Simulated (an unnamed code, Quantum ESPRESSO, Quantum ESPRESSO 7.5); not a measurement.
# 1T-SiSTe, 1 layer: biaxial strain by an ASE script

How do the band edges of 1T-SiSTe, 1 layer move against the vacuum when the sheet is stretched?

Calculated with Quantum ESPRESSO 7.5; plane-wave DFT, PBE, GBRV ultrasoft pseudopotentials (geometry by the unnamed code with PAW datasets; geometry under PBE).

## 1. The starting structure

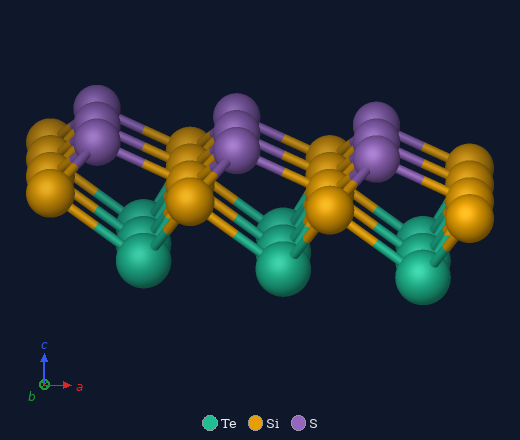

Start, viewed nearly edge on; tellurium teal, silicon orange, sulfur purple. 3×3×1 cells are drawn. Some periodic images of atoms are drawn too.

The cell holds 3 atoms: 1 Te, 1 Si and 1 S. Cell: a = 3.361 Å, b = 3.361 Å, c = 17.305 Å, α = 90.0°, β = 90.0°, γ = 120.0°. It derives from SiSTe. Vacuum lies along c.

This sheet is a model structure: its symmetry is held, and its stability is not tested here.

## 2. Geometry from the unnamed code

The geometry comes first, from a plane-wave PAW code, so that the later runs on this slab share one structure.

Input file input.yaml:

```yaml
crystal:
  lattice:
    - [3.3612985, 0.0, 0.0]
    - [-1.68064925, 2.9109698907, 0.0]
    - [0.0, 0.0, 17.3047788486]
  atoms:
    - { symbol: Te, position: [0.6666666667, 0.3333333333, 0.43340629] }
    - { symbol: Si, position: [0.0, 0.0, 0.5149069939] }
    - { symbol: S, position: [0.3333333333, 0.6666666667, 0.56659371] }
kpoints:
  mp_grid: { grid: [12, 12, 1] }
hamiltonian:
  xc: pbe
scf:
  occupations: { method: fermi_dirac, width: 0.05 }
  convergence: { dr2_threshold: 1.0e-08 }
efield:
  axis: 3
  dipole_correction: true
  ramp_position: 0.97
  ramp_width: 0.04
relax:
  f_tol: 0.01
  cell: { fix: [c, alpha, beta] }
output:
  write_potential: true
  write_density: true
  volumetric_format: npy
```

Launch:

```
$ dft run input.yaml --threads 2 --pin off --max-ram 4096MiB --backend cpu --events-out ev --progress --plain --runs-dir out
```

Numbers of over 12 decimals in the logs are rounded to 6 here.

The log of the run:

```text
Warning: relax.cell: scf.convergence.dr2_threshold = 1e-8 eV is looser than the 3e-10 eV advised for a relaxation that steers and ends on the stress (1e-10 eV for each atom of the cell: 3). What an SCF threshold leaves in a stress goes as its square root, and in the free energy as the threshold itself, and one threshold admits the most on a small cell: [figures from the program's tests cut] Set scf.convergence.dr2_threshold to 3e-10 eV or tighter. The threshold is an SCF's pass mark: one that does not reach it within its budget of iterations ends unconverged, or closes short of it on a stop that the run arms, and scf.convergence.dr2_threshold's page says what that costs each kind of run
Engine: dft, aarch64-unknown-linux-gnu
Pseudopotentials: kind: paw
Pseudopotential: Te, paw, valence charge 16, recommended cutoff 420 eV (normal), Te.paw
Pseudopotential: Si, paw, valence charge 4, recommended cutoff 420 eV (normal), Si.paw
Pseudopotential: S, paw, valence charge 6, recommended cutoff 420 eV (normal), S.paw
Functional definition: PBE
  parameter kappa = 0.804
  parameter beta = 0.066725
  exchange = pbe_x(kappa = kappa, mu = beta*pi^2/3)
  correlation = pbe_c(beta = beta)
Crystal: 3 atoms, lattice volume = 169.321 Å³
Basis set: ecut = 420 eV, 3345 PW (Γ), exchange–correlation on 48×48×240 points (8 copies of the dense FFT grid, shifted against one another)
Bands: 17, of which v1, the nominal top of the filled ones, is band 13 counted from 1 (12 counted from 0)
Symmetry: 6 space group operations
Space group: P3m1 (ITA 156), of the structure as read, at distance tolerance 5.5e-5 Å
k-points: 19 of 144 (time reversal used)
Non-local potential: Te, projectors of the file, l = 0: 2, l = 1: 2, l = 2: 2, l = 3: 2
Non-local potential: Si, projectors of the file, l = 0: 2, l = 1: 2, l = 2: 2
Non-local potential: S, projectors of the file, l = 0: 2, l = 1: 2, l = 2: 2
PAW form: soft (Blöchl's): semilocal exchange-correlation on the pseudo side does not see the compensation charge
PAW one-centre angular grid: Te, 590 points (default); XC on 64 Gauss nodes
PAW one-centre angular grid: Si, 110 points (default); XC on 64 Gauss nodes
PAW one-centre angular grid: S, 110 points (default); XC on 64 Gauss nodes
Initial density: superposition of atomic densities (neutral atoms: chi_scale 0, normalization atom), corrected by the library's trained network
Initial wavefunctions: pseudopotential atomic-orbital guess
Functional: x = pbe(κ = 0.804, μ = 0.219515), c = pbe(β = 0.066725)
SCF iter   1: F=—  HF=-8515.710068 eV  |F-HF|=—  |Δ(HF+E_count)|=         —  Δρ=2.90e-3  dr2=7.68e-2  ethr=1.77e-3  p=0.025 e·Å  D=2.65e-2 V/Å  ΔV_dip=-0.46 eV  dr2_dipole=2.45e-2  V_vac-E_F(+/−)=4.38/4.84 eV  ⟨swp⟩=9.5  Hψ=2513  notcnv=0
efield: sawtooth ramp at fractional position 0.9700 (set: `efield.ramp_position`, or a place that a band, a saddle search or an elastic batch's reference lends), width 0.0400; the density the first Hamiltonian is built on has a dipole p = 0.025 e·Å; the dipole correction subtracts the counter field D = 2.65e-2 V/Å, which shifts the + side's vacuum level by -0.46 eV against the − side's; the planar-averaged density in the ramp window peaks in size at 3.7e-5 e/Å³
preconditioner: auto → LDOS  [metal: Δε(μ)=0.110 eV  Ē_g=10.827 eV  σ=0.050 eV  W_gap=0.42  n_scr=10 (ndim 8)  ℏωp=11.4 eV  f_vac=0.641  D(μ)=0.81/eV (n_scr^D=4)  β→1.0]
SCF iter   2: F=—  HF=-8515.707249 eV  |F-HF|=—  |Δ(HF+E_count)|=   2.82e-3  Δρ=2.02e-3  dr2=3.44e-2  ethr=2.96e-4  p=-0.039 e·Å  D=-4.17e-2 V/Å  ΔV_dip=0.72 eV  dr2_dipole=1.21e-2  V_vac-E_F(+/−)=5.48/4.76 eV  ⟨swp⟩=4.3  Hψ=779  notcnv=0
SCF iter   3: F=—  HF=-8515.699739 eV  |F-HF|=—  |Δ(HF+E_count)|=   7.51e-3  Δρ=5.37e-4  dr2=1.39e-3  ethr=1.32e-4  p=-0.007 e·Å  D=-7.09e-3 V/Å  ΔV_dip=0.12 eV  dr2_dipole=3.88e-4  V_vac-E_F(+/−)=5.08/4.95 eV  ⟨swp⟩=3.7  Hψ=594  notcnv=0
SCF iter   4: F=—  HF=-8515.699523 eV  |F-HF|=—  |Δ(HF+E_count)|=   2.17e-4  Δρ=1.01e-4  dr2=2.35e-5  ethr=5.33e-6  p=-0.011 e·Å  D=-1.18e-2 V/Å  ΔV_dip=0.20 eV  dr2_dipole=3.54e-6  V_vac-E_F(+/−)=5.15/4.94 eV  ⟨swp⟩=2.4  Hψ=535  notcnv=0
SCF iter   5: F=—  HF=-8515.699533 eV  |F-HF|=—  |Δ(HF+E_count)|=   9.77e-6  Δρ=4.57e-5  dr2=6.44e-6  ethr=9.03e-8  p=-0.012 e·Å  D=-1.23e-2 V/Å  ΔV_dip=0.21 eV  dr2_dipole=7.48e-8  V_vac-E_F(+/−)=5.15/4.94 eV  ⟨swp⟩=2.7  Hψ=600  notcnv=0
SCF iter   6: F=—  HF=-8515.699510 eV  |F-HF|=—  |Δ(HF+E_count)|=   2.21e-5  Δρ=1.26e-5  dr2=9.23e-7  ethr=2.48e-8  p=-0.012 e·Å  D=-1.23e-2 V/Å  ΔV_dip=0.21 eV  dr2_dipole=5.13e-8  V_vac-E_F(+/−)=5.16/4.94 eV  ⟨swp⟩=2.0  Hψ=571  notcnv=0
SCF iter   7: F=—  HF=-8515.699510 eV  |F-HF|=—  |Δ(HF+E_count)|=   6.30e-9  Δρ=4.06e-6  dr2=2.98e-8  ethr=3.55e-9  p=-0.012 e·Å  D=-1.23e-2 V/Å  ΔV_dip=0.21 eV  dr2_dipole=4.87e-10  V_vac-E_F(+/−)=5.16/4.94 eV  ⟨swp⟩=2.7  Hψ=508  notcnv=0
SCF iter   8: F=-8515.699511 eV  HF=-8515.699511 eV  |F-HF|=7.86e-9  |Δ(HF+E_count)|=   3.29e-8  Δρ=1.05e-6  dr2=1.64e-9  ethr=3.85e-11  p=-0.012 e·Å  D=-1.23e-2 V/Å  ΔV_dip=0.21 eV  dr2_dipole=4.71e-12  V_vac-E_F(+/−)=5.16/4.94 eV  ⟨swp⟩=10.7  Hψ=2312  notcnv=0
SCF 1 converged in 8 iterations: F = -8515.699511 eV  dr2 = 1.64e-9
  greatest PAW one-centre occupation: 0.998 electrons in one spin orbital (limit 2), on the Te atom at site 0 (counted from 0), in its partial waves of l = 2
relax step   1: F+E_penalty+E_count = -8515.69951052 eV  Δ(F+E_penalty+E_count) = +0.000e0 eV  max|allowed force component| = 6.075e0 eV/Å  Δτ_max = 0.0000 Å  P = +13.228 GPa  Ω = 169.321 Å³  fix = [c, alpha, beta]  reactions: c +12.924 GPa  (8 SCF iters, accepted)
Crystal: 3 atoms, lattice volume = 173.843 Å³
Basis set: ecut = 420 eV, 3393 PW (Γ), exchange–correlation on 48×48×240 points (8 copies of the dense FFT grid, shifted against one another)
Initial density: handed on by an earlier stage of this run
Initial wavefunctions: those handed on with the density
iter 1 solved again at ethr=8.63e-4 eV; its pass at ethr=3.10e-3 eV (dr2=2.24e-1 eV) is discarded
SCF iter   1: F=—  HF=-8517.593183 eV  |F-HF|=—  |Δ(HF+E_count)|=         —  Δρ=8.47e-3  dr2=2.23e-1  ethr=8.63e-4  p=-0.012 e·Å  D=-1.24e-2 V/Å  ΔV_dip=0.21 eV  dr2_dipole=1.17e-3  V_vac-E_F(+/−)=4.56/4.35 eV  ⟨swp⟩=1.6  Hψ=2595  notcnv=0
[...]
relax step   3: F+E_penalty+E_count = -8518.04670495 eV  Δ(F+E_penalty+E_count) = -5.007e-1 eV  max|allowed force component| = 3.059e-1 eV/Å  Δτ_max = 0.1999 Å  P = +2.330 GPa  Ω = 172.037 Å³  energy of the carried Pulay correction = -1.728e-4 eV  fix = [c, alpha, beta]  reactions: c +0.580 GPa  (8 SCF iters, accepted)
[...]
relax step   4: F+E_penalty+E_count = -8518.17293245 eV  Δ(F+E_penalty+E_count) = -1.262e-1 eV  max|allowed force component| = 1.777e-1 eV/Å  Δτ_max = 0.0331 Å  P = +0.356 GPa  Ω = 185.113 Å³  energy of the carried Pulay correction = -9.675e-4 eV  fix = [c, alpha, beta]  reactions: c +0.383 GPa  (7 SCF iters, accepted)
[...]
relax step   5: F+E_penalty+E_count = -8518.17568708 eV  Δ(F+E_penalty+E_count) = -2.755e-3 eV  max|allowed force component| = 6.973e-2 eV/Å  Δτ_max = 0.0081 Å  P = +0.081 GPa  Ω = 186.189 Å³  energy of the carried Pulay correction = -1.030e-3 eV  fix = [c, alpha, beta]  reactions: c +0.109 GPa  (6 SCF iters, accepted)
[...]
relax step   6: F+E_penalty+E_count = -8518.17601040 eV  Δ(F+E_penalty+E_count) = -3.233e-4 eV  max|allowed force component| = 3.794e-2 eV/Å  Δτ_max = 0.0045 Å  P = -0.001 GPa  Ω = 186.399 Å³  energy of the carried Pulay correction = -1.043e-3 eV  fix = [c, alpha, beta]  reactions: c +0.013 GPa  (6 SCF iters, accepted)
[...]
relax step   7: F+E_penalty+E_count = -8518.17608945 eV  Δ(F+E_penalty+E_count) = -7.906e-5 eV  max|allowed force component| = 1.645e-3 eV/Å  Δτ_max = 0.0025 Å  P = -0.001 GPa  Ω = 186.292 Å³  energy of the carried Pulay correction = -1.036e-3 eV  fix = [c, alpha, beta]  reactions: c +0.001 GPa  (6 SCF iters, accepted)
Initial wavefunctions: pseudopotential atomic-orbital guess (no wavefunctions were taken with the density)
iter 1 solved again at ethr=2.43e-6 eV; its pass at ethr=3.10e-3 eV (dr2=6.32e-4 eV) is discarded
SCF iter   1: F=—  HF=-8518.175312 eV  |F-HF|=—  |Δ(HF+E_count)|=         —  Δρ=1.77e-4  dr2=1.68e-6  ethr=2.43e-6  p=-0.041 e·Å  D=-3.97e-2 V/Å  ΔV_dip=0.69 eV  dr2_dipole=2.07e-9  V_vac-E_F(+/−)=5.10/4.42 eV  ⟨swp⟩=3.1  Hψ=3004  notcnv=0
efield: sawtooth ramp at fractional position 0.9700 (set: `efield.ramp_position`, or a place that a band, a saddle search or an elastic batch's reference lends), width 0.0400; the density the first Hamiltonian is built on has a dipole p = -0.041 e·Å; the dipole correction subtracts the counter field D = -3.97e-2 V/Å, which shifts the + side's vacuum level by +0.69 eV against the − side's; the planar-averaged density in the ramp window peaks in size at 3.8e-6 e/Å³
eigensolver tolerance schedule: the retry pair's looser diagonalisation over-reported the residual by 374.00 of it (diagonalisation noise at 0.42 of the residual, at the tolerance the schedule requests for it); recorded, not acted on — ethr = c·dr2/N_el stays at c = 1.0e-1
preconditioner: auto → LDOS  [insulator: Δε(μ)=0.133 eV  Ē_g=9.357 eV  σ=0.050 eV  W_gap=0.58  n_scr=10 (ndim 8)  ℏωp=10.9 eV  f_vac=0.604  D(μ)=1.18/eV (n_scr^D=4)  ε∞_Penn≈2.4  β→1.0]
SCF iter   2: F=—  HF=-8518.177192 eV  |F-HF|=—  |Δ(HF+E_count)|=   1.88e-3  Δρ=1.23e-5  dr2=2.93e-7  ethr=6.48e-9  p=-0.041 e·Å  D=-3.96e-2 V/Å  ΔV_dip=0.69 eV  dr2_dipole=4.05e-10  V_vac-E_F(+/−)=5.10/4.42 eV  ⟨swp⟩=3.1  Hψ=698  notcnv=0
SCF iter   3: F=—  HF=-8518.177189 eV  |F-HF|=—  |Δ(HF+E_count)|=   3.20e-6  Δρ=4.39e-6  dr2=2.25e-8  ethr=1.13e-9  p=-0.041 e·Å  D=-3.97e-2 V/Å  ΔV_dip=0.69 eV  dr2_dipole=1.43e-9  V_vac-E_F(+/−)=5.10/4.42 eV  ⟨swp⟩=2.0  Hψ=567  notcnv=0
SCF iter   4: F=-8518.177192 eV  HF=-8518.177192 eV  |F-HF|=1.84e-7  |Δ(HF+E_count)|=   2.83e-6  Δρ=6.72e-7  dr2=6.89e-10  ethr=3.85e-11  p=-0.041 e·Å  D=-3.97e-2 V/Å  ΔV_dip=0.69 eV  dr2_dipole=6.63e-11  V_vac-E_F(+/−)=5.10/4.42 eV  ⟨swp⟩=12.8  Hψ=2518  notcnv=0
SCF 8 converged in 4 iterations: F = -8518.177192 eV  dr2 = 6.89e-10
relax step   8: F+E_penalty+E_count = -8518.17719199 eV  Δ(F+E_penalty+E_count) = -1.103e-3 eV  max|allowed force component| = 1.523e-3 eV/Å  Δτ_max = 0.0000 Å  P = +0.001 GPa  Ω = 186.292 Å³  fix = [c, alpha, beta]  reactions: c +0.001 GPa  stress off target by 7.83e-4 GPa on what of the cell is left free  SCF on the basis re-selected at this cell (its energy is not comparable with the rows above)  (4 SCF iters)
basis re-selected at this cell: Δ(F+E_penalty+E_count) = -1.103e-3 eV, ΔP = +0.002 GPa vs the last step (what re-selecting the basis moved, of the pressure what is left beyond the Pulay correction that the steps carried, after the strain that the cell walked since its last selection, with what the two solves' SCF thresholds leave and, on support functions, any second-order correction that the steps lacked; it is no m [...]
WARN: The input density's exchange-correlation potential varies sharply where the density is thin. Do not read a vacuum level from v_tot or v_xc, or from such a field of the output density. On a cell that repeats whose density bears no net charge and no dipole along the vacuum's axis use v_es (v_loc + v_h of the components); under efield.dipole_correction with no amplitude use v_es + v_field, which holds any external [...]
SCF converged after 4 iterations
Free energy (F): -8518.177192 eV
Harris-Foulkes:  -8518.177192 eV  (|F-HF|=1.84e-7)
Internal energy: -8518.167484 eV  (E = F + TS)
E sigma→0 (E₀):  -8518.172338 eV
Entropy (-TS):   -0.009708 eV (-3.236 meV/atom)
Fermi energy:    0.090878 eV
Dipole field:    D = -0.039663 V/Å  (p = -0.040833 e·Å, saw-weighted, corrected)
Work function:   Φ+ = 5.1027 eV   Φ− = 4.4164 eV
Levels:          The Fermi level and band energies are counted from a zero that moves with the ramp; work functions are not
--- Per-component energies (eV) ---
  E_band       = -464.823091
  E_kinetic    = 328.591696
  E_local      = -9971.658955  (includes V_loc(G=0)·N_el)
  E_nonlocal   = -257.475933
  E_hartree    = 5030.932488
  E_xc         = -276.826973
  E_vxc        = -238.711838  (∫ρ·V_xc dr)
  E_paw        = -5774.939093  (= ΣΔE_a)
  E_vpaw       = -387.055537  (= ΣTr[D̂ρ^β])
  E_aug_tail   = -0.000178  (compensation charges beyond the density's cutoff)
  E_efield     = 0.000810  (sawtooth field / dipole correction)
  E_vefield    = -0.378227  (∫n·V_field dr)
  E_ewald      = 2403.208656
  E_smearing   = -0.009708  (= −TS)
  E_closure    = 0.000000  (closes the sum)
  Σ components = -8518.177192   (vs F -8518.177192, Δ=0.00e0)
--- Forces (eV/Å), atoms counted from 1 ---
  atom   1  Te     0.00000000     0.00000000     0.00021760
  atom   2  Si     0.00000000     0.00000000    -0.00152482
  atom   3  S      0.00000000     0.00000000     0.00130318
  max |Σ_I F_I| component: 4.05e-6 eV/Å
--- Stress (GPa, compression-positive) ---
        0.000783       0.000000       0.000000
        0.000000       0.000783      -0.000000
       -0.000000      -0.000000       0.001081
  P = ⅓ Tr σ = 0.0009 GPa (0.009 kbar)
--- Band table (eV; the first three rows and the last of 19) ---
  k-point 0: bands = [... 9 lower, -2.3639, -2.3639, 0.5974, 0.5974, 0.9809, 3.3576, 3.5540, 3.5540]
  k-point 1: bands = [... 9 lower, -2.5132, -2.3911, -0.1848, 0.5233, 1.4682, 3.2501, 3.6563, 3.6821]
  k-point 2: bands = [... 9 lower, -2.8652, -2.2884, -1.5258, 0.2742, 1.6257, 3.1618, 4.0633, 4.1226]
  k-point 18: bands = [... 9 lower, -5.0227, -4.9895, -2.3394, -1.6875, 0.6486, 3.8913, 4.7605, 5.0500]
--- Relaxed structure (7 steps of the walk, 7 accepted, 1 SCFs on fresh bases) ---
  F+E_penalty+E_count = -8518.17719199 eV   max|allowed force component| = 1.523e-3 eV/Å   (the final SCF, on the basis selected at the relaxed cell)
  cell:  # Å, volume = 186.2918 Å³
    - [3.525726, 0, 0]
    - [-1.762863, 3.053368, 0]
    - [0, 0, 17.3047788486]
  atoms:
    - { symbol: Te, position: [0.666667, 0.333333, 0.412729] }
    - { symbol: Si, position: [0, 0, 0.515080] }
    - { symbol: S, position: [0.333333, 0.666667, 0.587098] }
```

It took 21 s on 2 threads of Arm Neoverse V1, shared host; peak memory 0.41 GiB.

Step by step:

| step | energy less that of the first step (eV) | largest force component (eV/Å) | pressure (GPa) | volume (Å³) |
| --- | --- | --- | --- | --- |
| 1 | 0.0000 | 6.0750 | 13.23 | 169.32 |
| 2 | -1.8465 | 3.0851 | 5.80 | 173.84 |
| 3 | -2.3472 | 0.3059 | 2.33 | 172.04 |
| 4 | -2.4734 | 0.1777 | 0.36 | 185.11 |
| 5 | -2.4762 | 0.0697 | 0.08 | 186.19 |
| 6 | -2.4765 | 0.0379 | 0.00 | 186.40 |
| 7 | -2.4766 | 0.0016 | 0.00 | 186.29 |
| 8* | -2.4777 | 0.0015 | 0.00 | 186.29 |

Relaxation steps marked * repeat the geometry before them on a plane-wave basis chosen anew for their cell, so energy and pressure can jump there.

Forces are held to the 6 operations that the run works with; a distortion that breaks them can't arise in this run.

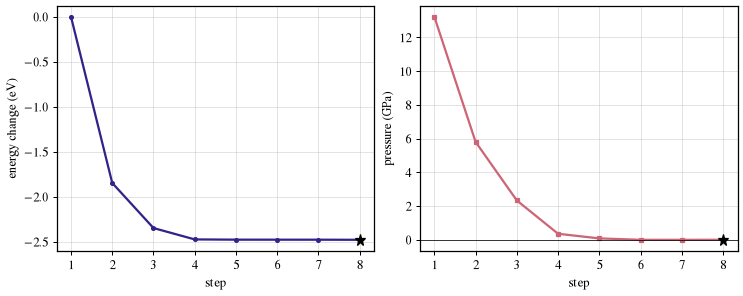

Energy and pressure along the relaxation. Stars mark steps on a basis chosen anew.

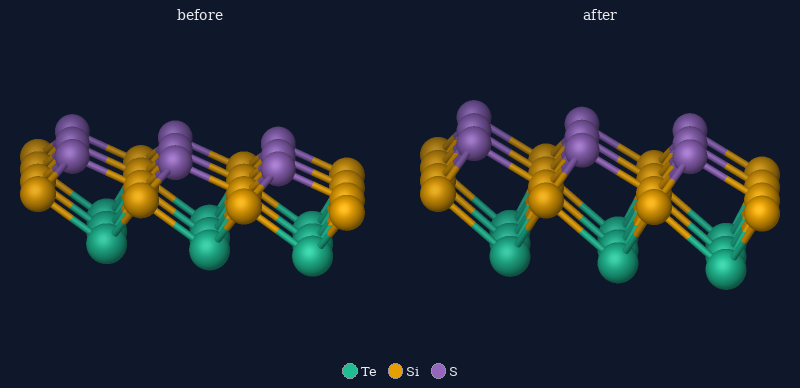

The structure before and after the relaxation, drawn at the same scale.

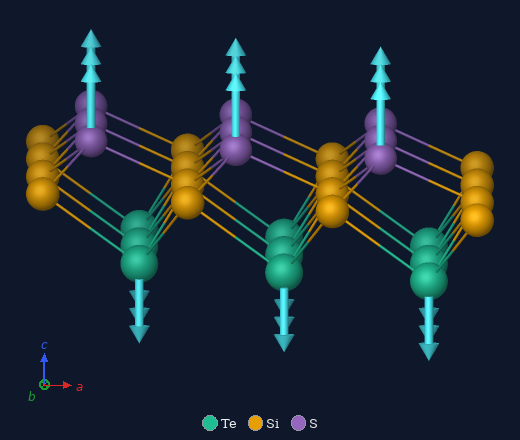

Displacements in the relaxation, exaggerated, measured against the changing cell; the longest in the cell stands for 0.36 Å. 3×3×1 cells are drawn. Some periodic images of atoms are drawn too.

| cell as run | before | after | change |
| --- | --- | --- | --- |
| a (Å) | 3.361 | 3.526 | +4.9 % |
| b (Å) | 3.361 | 3.526 | +4.9 % |

The atoms that moved most (Å, along periodic axes as changes of fractional coordinates times the final cell, across vacuum about the mean position):

| atom | dx | dy | dz | length |
| --- | --- | --- | --- | --- |
| Te1 | 0.000 | 0.000 | -0.358 | 0.358 |
| S3 | 0.000 | 0.000 | 0.355 | 0.355 |

The relaxed structure:

```xyz
3
Lattice="3.5257 0.0000 0.0000 -1.7629 3.0534 0.0000 0.0000 0.0000 17.3048" Properties=species:S:1:pos:R:3
Te    1.7629    1.0178    7.1422
Si    0.0000    0.0000    8.9133
S     0.0000    2.0356   10.1596
```

Read from the output:

| Property | Result |
| --- | --- |
| free energy | -8518.1772 eV |
| energy at zero smearing | -8518.1723 eV |
| smearing term TS | 0.009708 eV |
| Fermi energy | 0.09088 eV |
| symmetry operations | 6 |
| work function of the upper face | 5.103 eV |
| work function of the lower face | 4.416 eV |
| dipole along the normal | -0.04083 e·Å |

[end of part 1 of 2]

[Logs are printed without paths, hosts, clocks, repeated set-up lines and the standing remarks that a program may print on its own settings, such as how far it seeks lower states.]

[Hosts, paths, dates, database ids (printed as entryN), source tags and the programs' standing remarks are cut or masked in the printed files.]

[Maps of the electrostatic potential energy from the unnamed code leave out the sawtooth potential of an applied field or a dipole correction, so their vacuum need not be flat; planar profiles and work functions include it.]
